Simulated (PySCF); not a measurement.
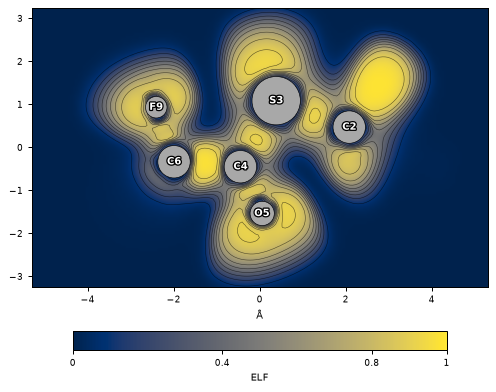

*C4H5F3OS (SMILES CCSC(=O)C(F)(F)F). Electron localisation function on the plane of atoms C4, C6 and F9. Grey discs cover the atomic cores.*

Geometry: PBE0-D3(BJ)/def2-TZVP.

Theory: PySCF, PBE0/pcSseg-2, SCF density, gas phase, non-relativistic.

```yaml
atoms:
  - { symbol: C, position_ang: [-2.1816, -0.1690, 0.4138] }
  - { symbol: C, position_ang: [-1.3163, 0.9619, -0.1027] }
  - { symbol: S, position_ang: [0.0390, 0.3961, -1.1547] }
  - { symbol: C, position_ang: [1.1726, -0.0477, 0.0973] }
  - { symbol: O, position_ang: [1.0096, 0.0628, 1.2794] }
  - { symbol: C, position_ang: [2.5055, -0.6301, -0.4316] }
  - { symbol: F, position_ang: [2.6771, -1.8586, 0.0468] }
  - { symbol: F, position_ang: [3.5202, 0.1263, -0.0267] }
  - { symbol: F, position_ang: [2.5369, -0.6929, -1.7629] }
  - { symbol: H, position_ang: [-1.6022, -0.8422, 1.0459] }
  - { symbol: H, position_ang: [-2.6118, -0.7454, -0.4069] }
  - { symbol: H, position_ang: [-3.0009, 0.2363, 1.0129] }
  - { symbol: H, position_ang: [-1.8823, 1.6513, -0.7319] }
  - { symbol: H, position_ang: [-0.8677, 1.5298, 0.7134] }
```

Interpret the plot.

Atoms in the plane: C, S, O and F.
C–O (1.20 Å): the ELF peaks at about 0.85 between the atoms; a multiple bond.
C–F (1.33 Å): the ELF peaks at about 0.85 between the atoms, as expected for a polar covalent bond.
C–S (1.75 Å): the ELF peaks at about 0.90 between the atoms (localised, covalent bonding).
C–S (1.81 Å): the ELF peaks at about 0.90 between the atoms: a shared electron pair.
The ELF also peaks beside O5, F9 and S3, away from the bonds: lone-pair regions.

The PBE0/pcSseg-2 NMR shielding run behind this (14 atoms in its input) took 32 s of wall time on 2 threads of AMD EPYC 9R45, with a peak memory of 2.7 GiB. The host was shared with other jobs.
